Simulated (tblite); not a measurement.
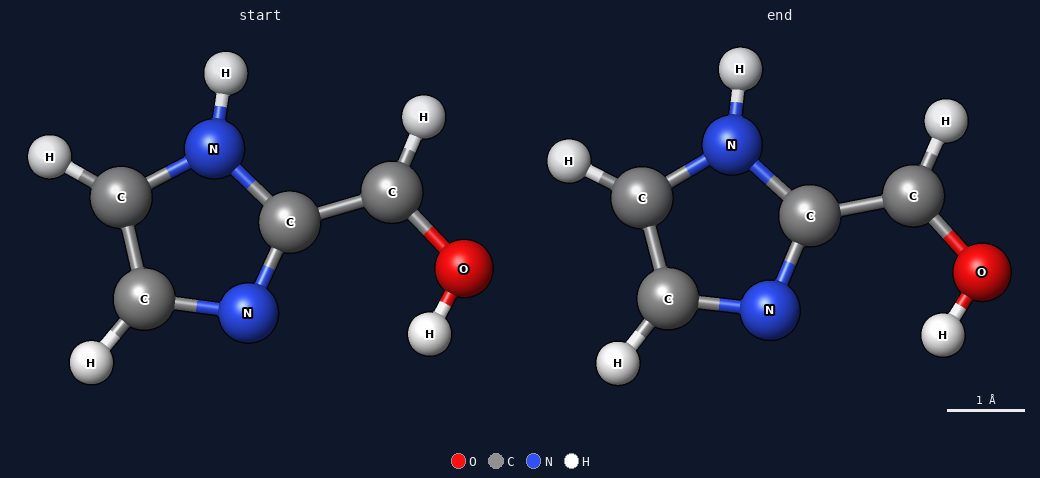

The structure of C₄H₅N₂O (multiplicity 2) before (left) and after (right) a relaxation, at one scale.

Style: ball-and-stick. Shown face on.

Level of theory: GFN2-xTB geometry optimisation, gas phase in tblite 0.8.0. 

What changed between the two?

After 27 geometry steps the energy has fallen by 14.4 kJ/mol. The largest move after the best rigid fit is that of an H atom, 0.090 Å. Largest moves by element: H 0.090 Å, C 0.084 Å, N 0.059 Å, O 0.056 Å. Some distances before and after: C–N 1.311 → 1.348 Å, C–O 1.382 → 1.351 Å, C–N 1.372 → 1.342 Å, C–C 1.390 → 1.378 Å. Bond angles that change, for instance: C–C–N 119.0° → 126.4°, C–C–N 130.7° → 123.5°, C–C–H 129.2° → 124.3°. Cost: 0.09 s on 1 thread of Arm Neoverse V2, on a shared host.
